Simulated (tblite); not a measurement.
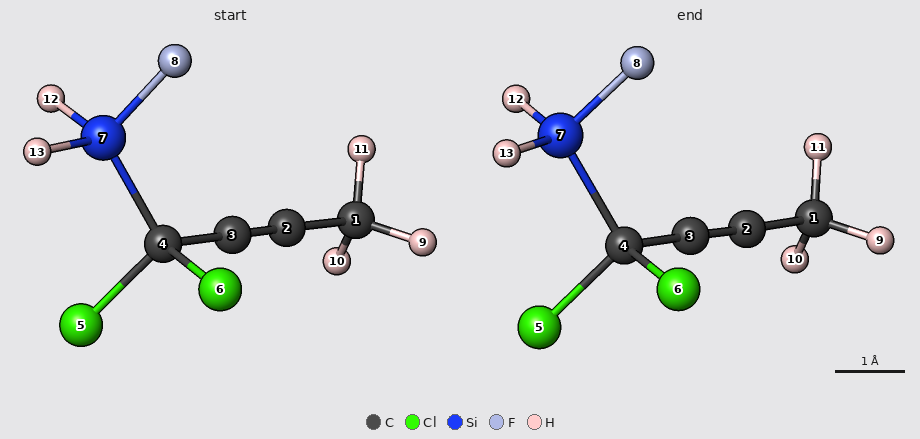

The structure of C4H5Cl2FSi before (left) and after (right) a relaxation, at one scale.

Style: ball-and-stick. Shown from a free direction.

These are results of GFN2-xTB geometry optimisation, gas phase in tblite, not measurements. 

What changed between the two?

Answer. Over 47 geometry steps the energy falls by 4.98 kcal/mol. H13 moves most after the best rigid fit: 0.15 Å. By element the largest moves are H 0.15 Å, F 0.11 Å, Si 0.06 Å, C 0.06 Å, Cl 0.04 Å. Near-neighbour distances that change, for instance: C4–Si7 1.852 → 1.928 Å, C3–C4 1.485 → 1.428 Å, Si7–H13 1.493 → 1.447 Å, C1–C2 1.478 → 1.442 Å. Bond angles that change, for instance: H12–Si7–H13 106.7° → 119.1°, C4–Si7–F8 110.9° → 106.2°, C4–Si7–H13 112.8° → 108.4°. The run took 0.32 s on 1 thread of Arm Neoverse V2, on a shared host.
